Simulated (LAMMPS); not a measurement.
# Quenching a melt: 46B₂O₃–32SiO₂–11MgO–11CaO (mol %) glass

137 atoms are held at 3000 K as a melt and then, over the shaded 27 ps, cooled to 300 K at 100 K/ps at fixed volume, with Guillot and Sator's pair potential (2007) with the boron terms of Wang and co-workers (2018) in LAMMPS; after 10 ps more at zero pressure the cell has 2.52 g/cm³. Dots are single snapshots, and so few atoms make the temperature jump about.

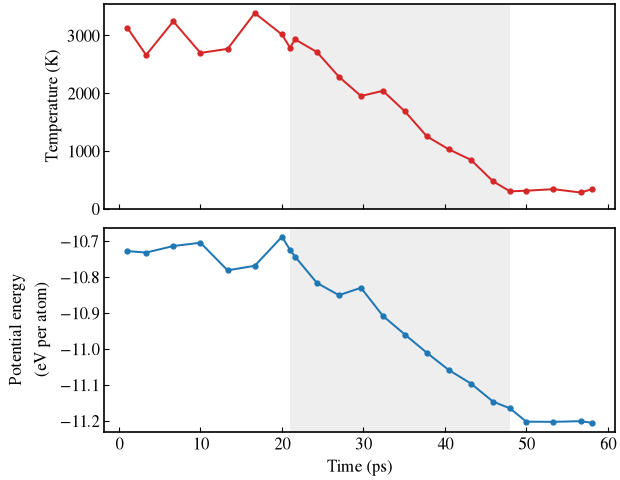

From the melt to the end the potential energy falls by 0.47 eV per atom. Atoms that swing about fixed places lose 3/2 k_B of it for each kelvin, 0.34 eV from the mean 2983 K of the melt to 319 K; the other 0.13 eV goes with the change of structure, and with the wider swings of a melt. 100 K/ps is 1 × 10¹⁴ K/s, many orders of magnitude faster than glass is made in practice.

Values given without a source come from calculations.

Measured cost: 35 s on 1 thread of Intel Xeon Platinum 8488C (Sapphire Rapids), shared host (LAMMPS, preparing the cell, Ca4Mg4Si12B34O83, 137 atoms).
